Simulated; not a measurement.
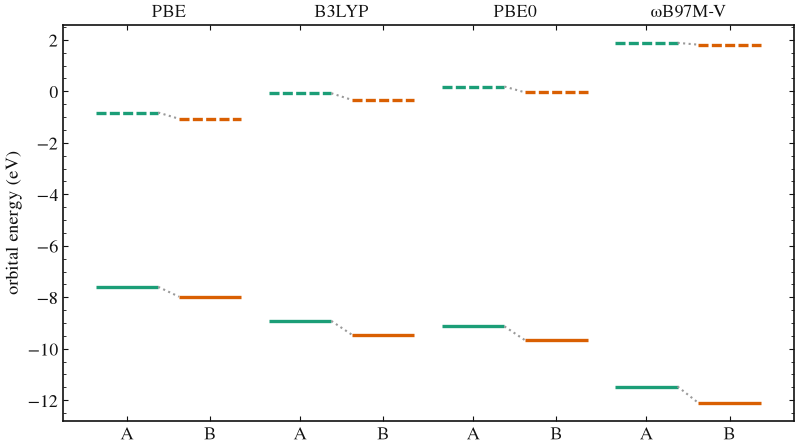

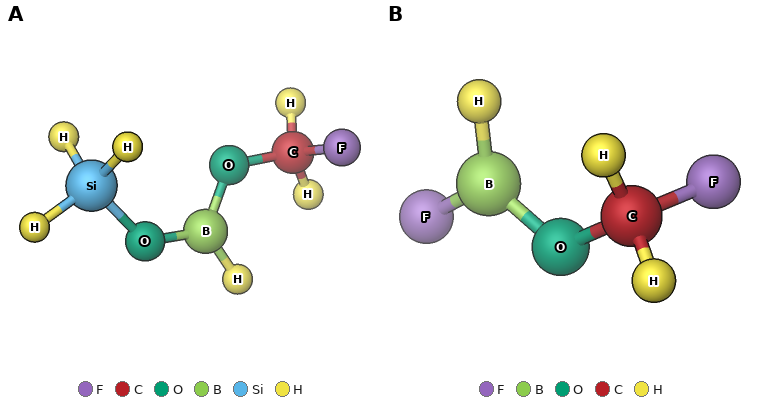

One change: A, CH₆BFO₂Si (SMILES FCOBO[SiH3]), becomes B, CH₃BF₂O (SMILES FBOCF). SiH₃O (bound through O) on B is replaced by F. HOMO (solid) and LUMO (dashed) computed in def2-TZVPP at PBE0-D4/def2-TZVP geometries, both minima by their frequencies, gas phase. Empty levels above zero depend strongly on the basis.

Question: What does the change do to HOMO and LUMO?

Answer: PBE: the HOMO falls by 0.38 eV, the LUMO falls by 0.24 eV, and the separation goes from 6.77 to 6.91 eV. B3LYP: the HOMO falls by 0.54 eV, the LUMO falls by 0.26 eV, and the separation goes from 8.84 to 9.12 eV. PBE0: the HOMO falls by 0.54 eV, the LUMO falls by 0.23 eV, and the separation goes from 9.31 to 9.63 eV. ωB97M-V: the HOMO falls by 0.64 eV, the LUMO falls by 0.07 eV, and the separation goes from 13.35 to 13.91 eV.

Question: Do the functionals agree on the effect?

Answer: They agree on the direction for both levels; the HOMO shift lies between −0.64 and −0.38 eV and the LUMO shift between −0.26 and −0.07 eV, while the separations themselves differ by up to 7.0 eV between functionals.

Known limits of this run: one conformer of each flexible molecule.
